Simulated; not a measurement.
Input of the run:

```
crystal:
  lattice:
    - [4.7967092984, 0.0, 0.0]
    - [0.0, 4.7967092984, 0.0]
    - [0.0, 0.0, 4.723543136]
  atoms:
    - { symbol: "Y", position: [0.5, 0.0, 0.0908907451] }
    - { symbol: "Y", position: [0.0, 0.5, 0.0908907451] }
    - { symbol: Si, position: [0.5, 0.5, 0.7730511837] }
    - { symbol: F, position: [0.0, 0.0, 0.1518180477] }
    - { symbol: F, position: [0.5, 0.5, 0.3696177285] }
basis:
  ecutwfc: 420
kpoints:
  mp_grid: { grid: [8, 8, 8] }
  band_path:
    path:
      - [[0.0, 0.0, 0.0], [0.0, 0.5, 0.0], [0.5, 0.5, 0.0], [0.0, 0.0, 0.0], [0.0, 0.0, 0.5], [0.0, 0.5, 0.5], [0.5, 0.5, 0.5], [0.0, 0.0, 0.5]]
      - [[0.0, 0.5, 0.0], [0.0, 0.5, 0.5]]
      - [[0.5, 0.5, 0.0], [0.5, 0.5, 0.5]]
    npoints: 14
hamiltonian:
  xc: pbe
scf:
  occupations: { method: gaussian, width: 0.1 }
  n_extra_bands: 12
output:
  forces: true
  stress: true
  eigenvalues: true
  populations: true
  dos: { projected: true, de: 0.02, nscf_kmesh: { grid: [10, 10, 10] } }
  bader: true
  write_density: true
  write_potential: true
  elf: true
  volumetric_format: npy
```

Command:
```bash
dft run input.yaml --threads 1 --pin off --max-ram 2560MiB --backend cpu --events-out ev --progress --plain --runs-dir out
```

What Bader charges does it give?

The Bader charges are Y +1.55 e, F from −1.02 to −0.89 e and Si −1.19 e. Summed over the cell, Y gives up most (3.1 e) and F takes most (1.9 e).

The structure is an invented one, so it need not be a known or stable phase.

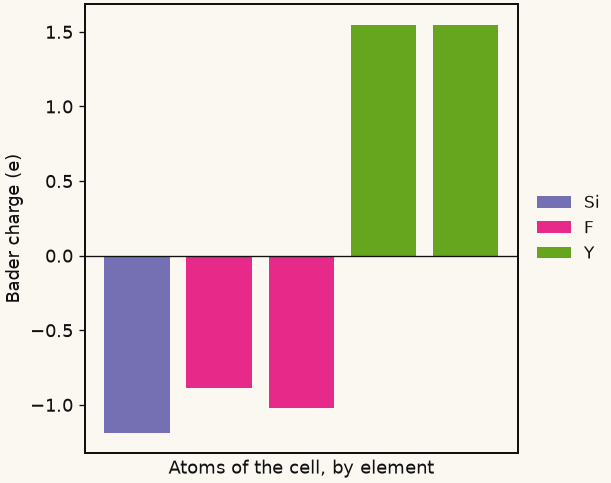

Bader charges of the atoms (positive: electrons lost).

Run time: the PBE single point behind this (5 atoms in its input) took 3.7 min (wall time) on one thread of Arm Neoverse N1, with a peak memory of 0.55 GiB. The host was shared, so the time is rough. The program was a development build.
